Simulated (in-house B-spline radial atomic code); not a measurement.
The neptunium ion Np⁵⁷⁺; electrons: [Kr]. Level of theory: scalar-relativistic (spin-free one-electron X2C) PW91, spin-polarised, spherical fractional occupations, Fermi nucleus, basis-set limit. Computed with an in-house B-spline radial code. Radial functions and radii carry no picture-change correction.

Wanted: the number of electrons inside radius r (solid) and the radial density 4πr²ρ (dashed).

The count levels off at 36 electrons. Half of them lie within 0.122 bohr, 90 % within 0.314 bohr and 99 % within 0.468 bohr. The radial density has minima at 0.017 and 0.074 bohr, where the count stands at 2.0 and 10.8; these part the shells that the density resolves.

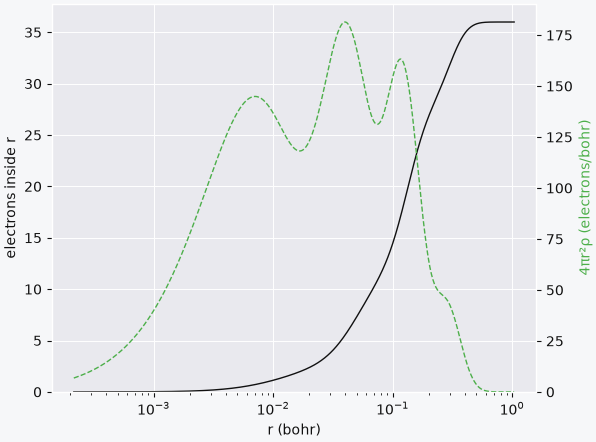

Run time: the run behind this took 0.26 s (wall time) on one thread (processor not recorded).
